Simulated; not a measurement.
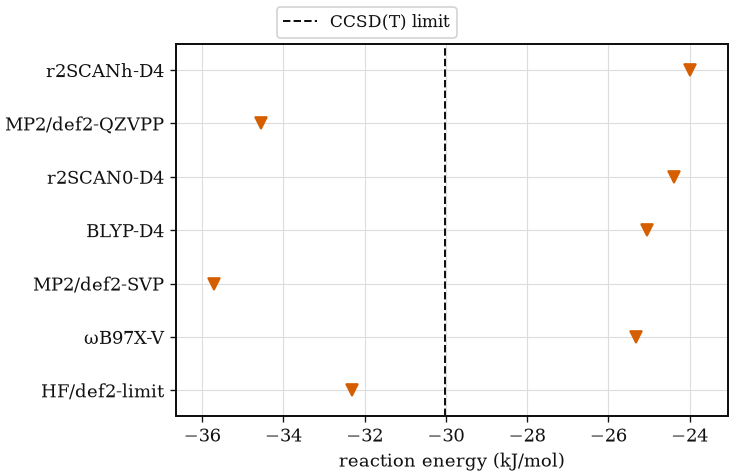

Electronic reaction energy of CH₅FSn (F[CH2][SnH3]) + C₂H₇N (CCN) → C₂H₉NSn (CC[NH][SnH3]) + CH₃F (CF) (SMILES in brackets) at several levels (functionals in def2-TZVPP unless a basis is named), isolated molecules at PBE0-D4 triple-zeta geometries, minima by their frequencies, no zero-point or thermal terms. The line is frozen-core CCSD(T) at the basis limit (MP2 extrapolated from triple and quadruple zeta, plus CCSD(T) less MP2 in a smaller set). The distance of MP2/def2-QZVPP and MP2/def2-SVP to the limit includes basis error. Core potentials past Kr.

Which level comes closest to the line (CCSD(T) limit), and which misses most?

Answer. Closest HF/def2-limit (−32.3 kJ/mol), against −30.0 kJ/mol; farthest r2SCANh-D4 (−24.0 kJ/mol).

What do zero-point energy and temperature add?

Answer. Zero-point change −1.5 kJ/mol; at 298.15 K and 1 bar the CCSD(T) limit plus thermal terms gives an enthalpy of reaction of −30.7 and a free energy of −27.5 kJ/mol (harmonic PBE0-D4 modes, ideal gas).

Known limits of this run: outer-core shells are correlated without core-valence functions, which makes the correlated values less sure; spin-orbit coupling is left out, and with Sn it can shift these values; one conformer of each flexible molecule.
